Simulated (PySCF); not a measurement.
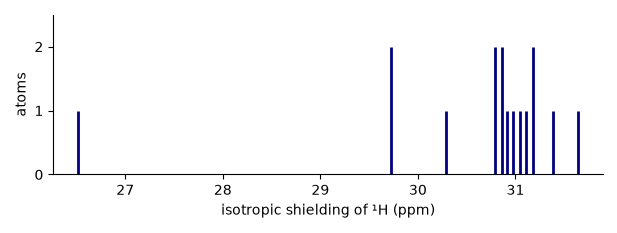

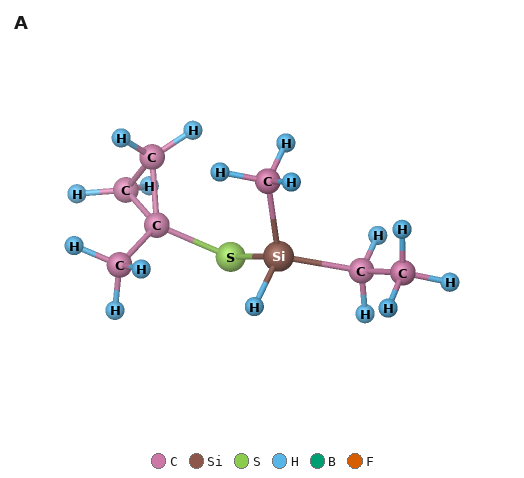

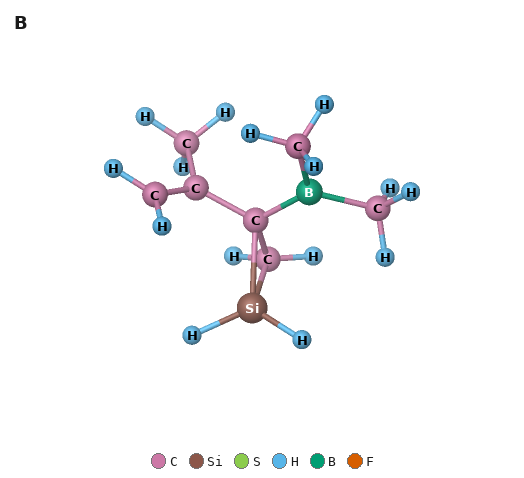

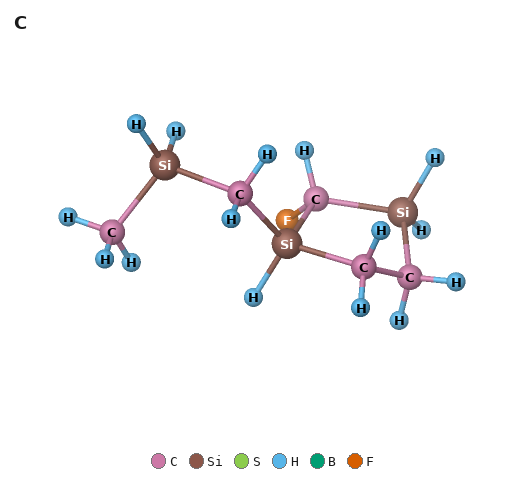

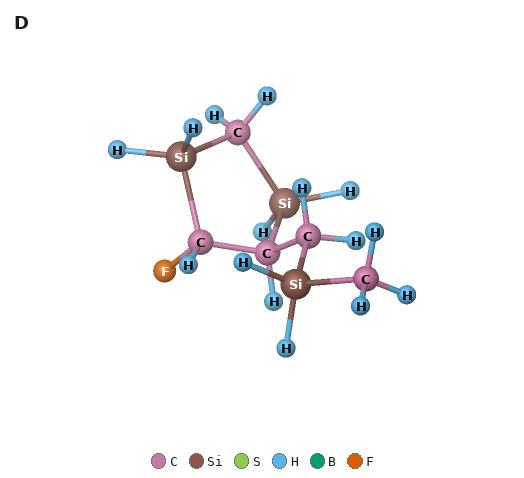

The sticks are computed shieldings of one of the molecules, for one fixed geometry (GFN2-xTB) with near-equal lines merged to their mean. Low shielding means a high chemical shift. Method: GIAO PBE0/pcSseg-1 NMR shielding, non-relativistic, gas phase (PySCF 2.14.0).

Match the spectrum to a structure.

Answer. A, `CC[Si@@H](C)SC1(C)CC1`. Its 16 H atoms give lines at 26.52, 29.73 (2 atoms), 30.29, 30.79 (2 atoms), 30.86 (2 atoms), 30.91, 30.97, 31.04, 31.11, 31.18 (2 atoms), 31.38, 31.64 ppm.

The geometry is semi-empirical. Around B, Si such bond lengths and angles can be off by a tenth of an ångström or more and by several degrees, and values that hang on the shape move with them.

Cost: 4 timed runs behind this (PBE0/pcSseg-1 NMR shielding; inputs of 24 to 25 atoms) took 1.8 to 2.3 min of wall time each, on one thread of Arm Neoverse N1. The hosts were shared with other jobs.
